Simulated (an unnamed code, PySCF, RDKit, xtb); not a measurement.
# SiPH5OF+: a search for the lowest isomer, part 2 of 3

Task: start from the formula SiPH5OF+ (charge +1), draw up candidate structures, narrow them down in stages, and characterise the one that lies lowest at 400 K.

xtb, the unnamed code and PySCF; isolated molecules.

### 6 After refinement

```tsv
label	spin	r2SCAN-D4/def2-SVP (kcal/mol)	PBE0-D3(BJ)/pcseg-1, relaxed (kcal/mol)	time
c889a	singlet	0.0	0.0	45 s
c504b	singlet	9.3	10.8	2 min
c757a	singlet	18.2	18.1	62 s
```

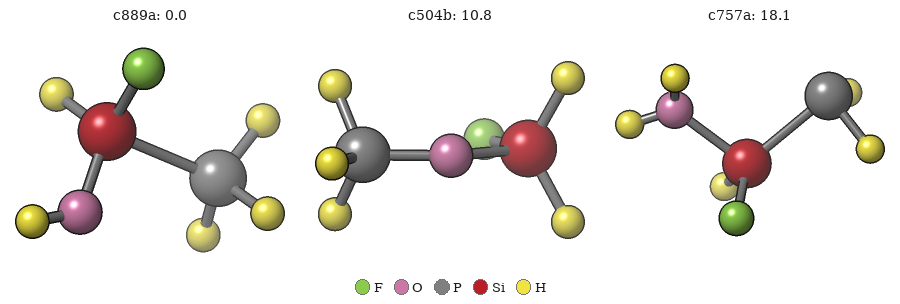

The relaxed structures, with energies at PBE0-D3(BJ)/pcseg-1 in kcal/mol.

### 7 Are they minima? Harmonic frequencies

The lowest few in one piece go on as finalists. Harmonic vibrations at PBE0-D3(BJ)/pcseg-1 test each finalist and give the zero-point energy and the thermal terms. The first, c889a:

input.yaml

```yaml
crystal:
  periodic: [false, false, false]
  atoms:
    - {symbol: F, position_ang: [0.085140, 0.057985, -1.037535]}
    - {symbol: O, position_ang: [1.347989, -2.296926, -1.556205]}
    - {symbol: P, position_ang: [0.173305, -2.041320, 1.169748]}
    - {symbol: Si, position_ang: [1.214164, -0.994897, -0.611501]}
    - {symbol: H, position_ang: [1.801691, -2.350243, -2.409907]}
    - {symbol: H, position_ang: [2.435453, -0.312274, -0.155284]}
    - {symbol: H, position_ang: [0.968986, -3.032500, 1.781385]}
    - {symbol: H, position_ang: [-1.005763, -2.693971, 0.750658]}
    - {symbol: H, position_ang: [-0.216277, -1.162714, 2.202244]}
basis:
  gaussian: {orbitals: pcseg-1.json}
total_charge: 1
hamiltonian: {xc: pbe0, dispersion: d3bj}
scf: {lower_state_search: off}
phonons: {}
```

The basis set pcseg-1 is read from a file made from the Basis Set Exchange's data (not shown).

The run is started by

```console
$ dft run input.yaml --threads 1 --pin off --max-ram 2610MiB --events-out events.jsonl --progress --plain --runs-dir runs
```

The program printed, shortened:

```text
Warning: RAYON_NUM_THREADS=1 ignored (pool sized by the plan → 1); use --threads N
Functional definition: PBE0
  name "PBE0"
[...]
916 factors; integrals over basis functions are off by at most 2.1e-4 eV
[...]
mean field -21993.55387642 eV, -808.2481971921 hartree, gradient 6.1e-6 eV, S^2 0.000000; 0 other end points of the search recorded, 0 dependent functions left out
[...]
Atom 7 at    -1.005763    -2.693971     0.750658 Å, force     0.000065     0.000075     0.000081 eV/Å
Atom 8 at    -0.216277    -1.162714     2.202244 Å, force     0.000007    -0.000082     0.000020 eV/Å
Dipole moment:     0.189788    -0.469771     0.675598 e Å
Vibrations: 100.80 139.09 202.96 256.23 312.44 418.56 529.86 538.79 661.23 774.90 824.17 876.68 977.71 1037.58 1084.41 1087.06 2372.64 2536.25 2570.46 2573.30 3845.04 cm⁻¹, zero-point energy 1.470463 eV
Checks for a lower state left out: stability, starts, cluster_reference, orbital_swaps, neighbouring_geometries, increment
```

It took 2.5 min on 1 thread of Intel Xeon Platinum 8259CL at 2.50GHz (Skylake/Cascade Lake), shared host; peak memory 0.17 GiB.

### 8 Thermal terms of the finalists

At 400 K and 1 atm, ideal gas, rigid rotor and harmonic oscillator:

```tsv
label	SMILES	spin	point group	lowest mode (cm⁻¹)	zero-point (kcal/mol)	G − E (kcal/mol)
c889a	O[Si@@H](F)[P@H3+]	singlet	C1	101	33.9	5.5
c504b	F[SiH2]O[P@H3+]	singlet	Cs	53	34.0	5.6
c757a	[OH2+][Si@H](F)P	singlet	C1	93	34.8	6.0
```

Chiral structures get −RT ln 2 for their mirror image.

### 9 Energies at the top level

Single points at CCSD(T)/def2-SVP + MP2/def2-TZVPP - MP2/def2-SVP on the refined geometries decide the order.

c889a, CCSD(T)/def2-SVP:

Edit input.yaml of step 7 so:

```diff
@@ -13,6 +13,4 @@
 basis:
-  gaussian: {orbitals: pcseg-1.json}
+  gaussian: {orbitals: def2-SVP}
 total_charge: 1
-hamiltonian: {xc: pbe0, dispersion: d3bj}
-scf: {lower_state_search: off}
-phonons: {}
+correlation: {method: ccsd_t, frozen_orbitals: {H: 0, F: 1, O: 1, Si: 5, P: 5}}
```

The run is started by

```console
$ dft run input.yaml --threads 1 --pin off --max-ram 2610MiB --events-out events.jsonl --progress --plain --runs-dir runs
```

The program printed, shortened:

```text
Warning: RAYON_NUM_THREADS=1 ignored (pool sized by the plan → 1); use --threads N
Functional definition: HF
  name "HF"
[...]
842 factors; integrals over basis functions are off by at most 9.3e-4 eV
[...]
mean field -21943.27025717 eV, -806.4003082682 hartree, gradient 1.7e-6 eV, S^2 0.000000; 0 other end points of the search recorded, 0 dependent functions left out
12 core orbitals not correlated: weight in the atoms' cores, before any rotation towards them, 1.000 or more for the frozen orbitals, at most 0.000 for the correlated occupied ones
reference -21943.27025717 eV, -806.4003082682 hartree; 13, 13 occupied and 64, 64 virtual orbitals, 842 factors
second order -15.94322000 eV of doubles, -0.00000000 eV of singles
cycle   1  -16.50742156 eV  change   -5.6e-1 eV  update   9.8e-2
[...]
cycle   9  -17.04156840 eV  change   -1.3e-5 eV  update   1.5e-5
perturbative correction -0.35239659 eV, -0.0129503357 hartree
Total energy: -21960.66422215 eV, -807.0395246912 hartree
```

It took 6 s on 1 thread of Intel Xeon Platinum 8259CL at 2.50GHz (Skylake/Cascade Lake), shared host; peak memory 0.3 GiB.

### 10 c889a at MP2/def2-TZVPP

Edit input.yaml of step 9 so:

```diff
@@ -13,4 +13,5 @@
 basis:
-  gaussian: {orbitals: def2-SVP}
+  gaussian: {orbitals: def2-TZVPP}
 total_charge: 1
-correlation: {method: ccsd_t, frozen_orbitals: {H: 0, F: 1, O: 1, Si: 5, P: 5}}
+magnetization: {spin_polarized: false, initial_magnetization: 0}
+correlation: {method: mp2, frozen_orbitals: {H: 0, F: 1, O: 1, Si: 5, P: 5}}
```

The run is started by

```console
$ dft run input.yaml --threads 1 --pin off --max-ram 2610MiB --events-out events.jsonl --progress --plain --runs-dir runs
```

The program printed, shortened:

```text
Warning: RAYON_NUM_THREADS=1 ignored (pool sized by the plan → 1); use --threads N
[... 2 set-up lines as earlier in the session ...]
[...]
1278 factors; integrals over basis functions are off by at most 7.7e-4 eV
[...]
mean field -21955.92605255 eV, -806.8654001700 hartree, gradient 9.9e-7 eV, S^2 0.000000; 0 other end points of the search recorded, 0 dependent functions left out
12 core orbitals not correlated: weight in the atoms' cores, before any rotation towards them, 1.000 or more for the frozen orbitals, at most 0.000 for the correlated occupied ones
reference -21955.92605255 eV, -806.8654001700 hartree; 13, 13 occupied and 191, 191 virtual orbitals, 1278 factors
second order -20.57602026 eV of doubles, -0.00000000 eV of singles
Total energy: -21976.50207281 eV, -807.6215549677 hartree
```

Wall time 8.4 s (1 thread of Intel Xeon Platinum 8259CL at 2.50GHz (Skylake/Cascade Lake), shared host); peak memory 0.41 GiB.

### 11 c504b at CCSD(T)/def2-SVP

input.yaml

```yaml
crystal:
  periodic: [false, false, false]
  atoms:
    - {symbol: F, position_ang: [1.835028, -0.059690, -0.632125]}
    - {symbol: O, position_ang: [0.839724, -2.218472, 0.373450]}
    - {symbol: P, position_ang: [-0.629473, -2.052301, -0.131748]}
    - {symbol: Si, position_ang: [2.326548, -1.318984, 0.253012]}
    - {symbol: H, position_ang: [3.250577, -2.180701, -0.500193]}
    - {symbol: H, position_ang: [2.657541, -0.915545, 1.628336]}
    - {symbol: H, position_ang: [-0.711406, -2.002068, -1.538790]}
    - {symbol: H, position_ang: [-1.239769, -0.882474, 0.366262]}
    - {symbol: H, position_ang: [-1.367549, -3.162821, 0.316069]}
basis:
  gaussian:
    orbitals: def2-SVP
total_charge: 1
correlation:
  method: ccsd_t
  frozen_orbitals: {H: 0, F: 1, O: 1, Si: 5, P: 5}
```

The run is started by

```console
$ dft run input.yaml --threads 1 --pin off --max-ram 2610MiB --events-out events.jsonl --progress --plain --runs-dir runs
```

The program printed, shortened:

```text
Warning: RAYON_NUM_THREADS=1 ignored (pool sized by the plan → 1); use --threads N
[... 2 set-up lines as earlier in the session ...]
[...]
838 factors; integrals over basis functions are off by at most 1.2e-3 eV
[...]
mean field -21943.23725698 eV, -806.3990955336 hartree, gradient 1.5e-6 eV, S^2 0.000000; 0 other end points of the search recorded, 0 dependent functions left out
12 core orbitals not correlated: weight in the atoms' cores, before any rotation towards them, 1.000 or more for the frozen orbitals, at most 0.000 for the correlated occupied ones
reference -21943.23725698 eV, -806.3990955336 hartree; 13, 13 occupied and 64, 64 virtual orbitals, 838 factors
second order -15.73853135 eV of doubles, -0.00000000 eV of singles
cycle   1  -16.28093562 eV  change   -5.4e-1 eV  update   9.7e-2
[...]
cycle   9  -16.83881016 eV  change   -6.5e-6 eV  update   1.2e-5
perturbative correction -0.33511173 eV, -0.0123151291 hartree
Total energy: -21960.41117887 eV, -807.0302255222 hartree
```

It took 6.9 s on 1 thread of Intel Xeon Platinum 8259CL at 2.50GHz (Skylake/Cascade Lake), shared host; peak memory 0.29 GiB.

### 12 Putting it together

Energies in kcal/mol from c889a; G adds the thermal terms to the CCSD(T)/def2-SVP + MP2/def2-TZVPP - MP2/def2-SVP energy. The columns left of the relaxed level are at the tight-binding geometries.

```tsv
label	SMILES	spin	GFN2-xTB	HF/STO-3G	r2SCAN-D4/def2-SVP	PBE0-D3(BJ)/pcseg-1	HF/def2-SVP	MP2/def2-SVP	CCSD(T)/def2-SVP + MP2/def2-TZVPP - MP2/def2-SVP	G	share at equilibrium	T1
c889a	O[Si@@H](F)[P@H3+]	singlet	0.0	0.0	0.0	0.0	0.0	0.0	0.0	0.0	97.4 %	0.013
c504b	F[SiH2]O[P@H3+]	singlet	-14.4	26.3	9.3	10.8	0.8	5.5	2.7	2.9	2.6 %	0.012
c757a	[OH2+][Si@H](F)P	singlet	24.8	2.7	18.2	18.1	19.4	15.9	18.7	19.2	< 0.1 %	0.012
```

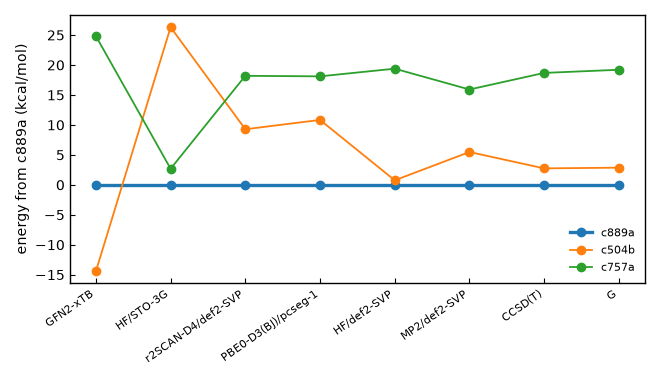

The finalists at each level, measured from c889a.

Lowest found: c889a, `O[Si@@H](F)[P@H3+]`, a singlet of point group C1. Bond lengths: F1–Si4 1.601 Å, O2–Si4 1.614 Å, P3–Si4 2.313 Å, O2–H5 0.968 Å, Si4–H6 1.472 Å, P3–H7 1.411 Å, P3–H8 1.411 Å, P3–H9 1.411 Å. Some angles: F1–Si4–O2 115.7°, F1–Si4–P3 100.7°, O2–Si4–P3 97.1°, F1–Si4–H6 111.3°, O2–Si4–H6 119.1°, P3–Si4–H6 110.2°, Si4–O2–H5 126.8°, Si4–P3–H7 113.4°, Si4–P3–H8 110.9°, Si4–P3–H9 114.0°.

```xyz
9

F     0.0851    0.0580   -1.0375
O     1.3480   -2.2969   -1.5562
P     0.1733   -2.0413    1.1697
Si    1.2142   -0.9949   -0.6115
H     1.8017   -2.3502   -2.4099
H     2.4355   -0.3123   -0.1553
H     0.9690   -3.0325    1.7814
H    -1.0058   -2.6940    0.7507
H    -0.2163   -1.1627    2.2022
```

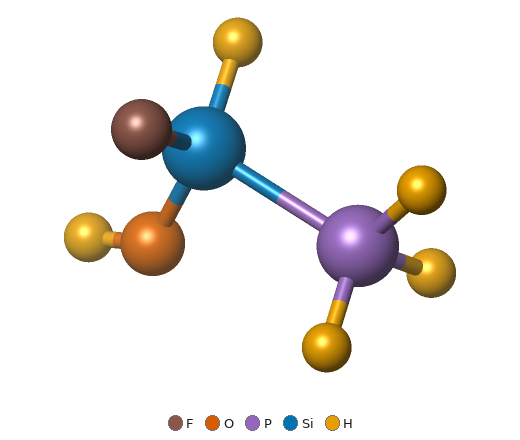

The lowest structure found, seen from a chosen angle (fluorine brown, oxygen orange, phosphorus purple, silicon blue, hydrogen amber).

### 13 Density, orbitals and dipole (PBE0/def2-TZVPD)

input.yaml

```yaml
crystal:
  periodic: [false, false, false]
  atoms:
    - {symbol: F, position_ang: [0.085140, 0.057985, -1.037535]}
    - {symbol: O, position_ang: [1.347989, -2.296926, -1.556205]}
    - {symbol: P, position_ang: [0.173305, -2.041320, 1.169748]}
    - {symbol: Si, position_ang: [1.214164, -0.994897, -0.611501]}
    - {symbol: H, position_ang: [1.801691, -2.350243, -2.409907]}
    - {symbol: H, position_ang: [2.435453, -0.312274, -0.155284]}
    - {symbol: H, position_ang: [0.968986, -3.032500, 1.781385]}
    - {symbol: H, position_ang: [-1.005763, -2.693971, 0.750658]}
    - {symbol: H, position_ang: [-0.216277, -1.162714, 2.202244]}
basis:
  gaussian: {orbitals: def2-TZVPD}
total_charge: 1
hamiltonian: {xc: pbe0}
output: {forces: true, orbitals: {seedname: orbitals}}
```

The run is started by

```console
$ dft run input.yaml --threads 1 --pin off --max-ram 2610MiB --events-out events.jsonl --progress --plain --runs-dir runs
```

The program printed, shortened:

```text
Warning: RAYON_NUM_THREADS=1 ignored (pool sized by the plan → 1); use --threads N
[... 2 set-up lines as earlier in the session ...]
[...]
1224 factors; their error is unknown
[...]
mean field -21998.56609951 eV, -808.4323929933 hartree, gradient 1.2e-5 eV, S^2 0.000000; 0 other end points of the search recorded, 0 dependent functions left out
[...]
reference -21998.56614119 eV, -808.4323945250 hartree; 25, 25 occupied and 186, 186 virtual orbitals, 1224 factors
[...]
Atom 4 at     1.801691    -2.350243    -2.409907 Å, force    -0.124678     0.062865     0.287020 eV/Å
Atom 5 at     2.435453    -0.312274    -0.155284 Å, force    -0.072985    -0.045570    -0.036961 eV/Å
Atom 6 at     0.968986    -3.032500     1.781385 Å, force    -0.094813     0.105190    -0.051938 eV/Å
Atom 7 at    -1.005763    -2.693971     0.750658 Å, force     0.130323     0.066605     0.058620 eV/Å
Atom 8 at    -0.216277    -1.162714     2.202244 Å, force     0.041379    -0.105824    -0.097094 eV/Å
Dipole moment:     0.153611    -0.464517     0.646633 e Å
```

It took 12 s on 1 thread of Intel Xeon Platinum 8259CL at 2.50GHz (Skylake/Cascade Lake), shared host; peak memory 0.52 GiB.

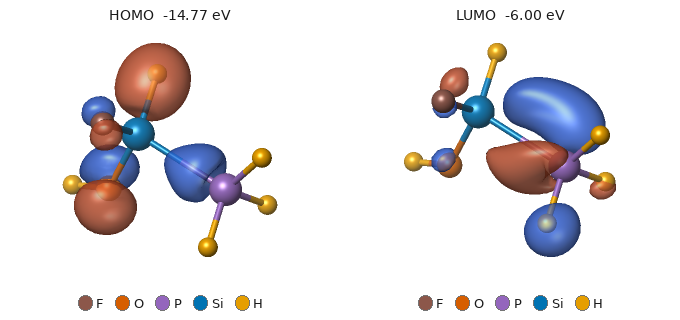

Frontier orbitals of this run, surfaces at ±0.2 Å^-3/2.

### 14 Frequencies after a tight-binding relaxation (GFN2-xTB)

start.xyz

```xyz
9
c889a
F      0.085140     0.057985    -1.037535
O      1.347989    -2.296926    -1.556205
P      0.173305    -2.041320     1.169748
Si     1.214164    -0.994897    -0.611501
H      1.801691    -2.350243    -2.409907
H      2.435453    -0.312274    -0.155284
H      0.968986    -3.032500     1.781385
H     -1.005763    -2.693971     0.750658
H     -0.216277    -1.162714     2.202244
```

The run is started by

```console
$ xtb start.xyz --gfn 2 --ohess tight --chrg 1
```

The program printed, shortened:

```text
[...]
         ::                     SUMMARY                     ::
         :::::::::::::::::::::::::::::::::::::::::::::::::::::
         :: total energy             -15.270803044740 Eh    ::
         :: gradient norm              0.000594585089 Eh/a0 ::
         :: HOMO-LUMO gap              5.765320196938 eV    ::
         ::.................................................::
         :: SCC energy               -15.368246824779 Eh    ::
         :: -> isotropic ES            0.134684948416 Eh    ::
         :: -> anisotropic ES         -0.002354531420 Eh    ::
         :: -> anisotropic XC         -0.000743853802 Eh    ::
         :: -> dispersion             -0.004268794694 Eh    ::
         :: repulsion energy           0.097443780039 Eh    ::
         :: add. restraining           0.000000000000 Eh    ::
         :: total charge               1.000000000000 e     ::
         :::::::::::::::::::::::::::::::::::::::::::::::::::::
[...]
          | TOTAL ENERGY              -15.270803044740 Eh   |
          | TOTAL ENTHALPY            -15.211753754982 Eh   |
          | TOTAL FREE ENERGY         -15.251469486325 Eh   |
          | GRADIENT NORM               0.000594533635 Eh/α |
[...]
```

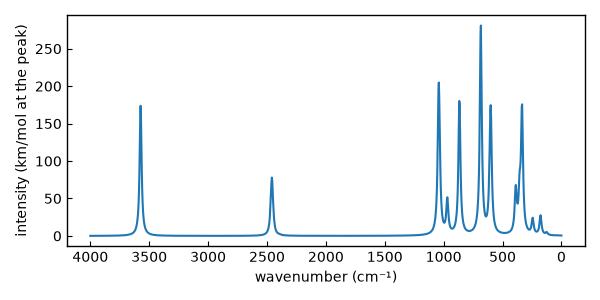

Harmonic infrared spectrum, unscaled, lines broadened by 10 cm⁻¹.

(Continued in part 3 of 3.)
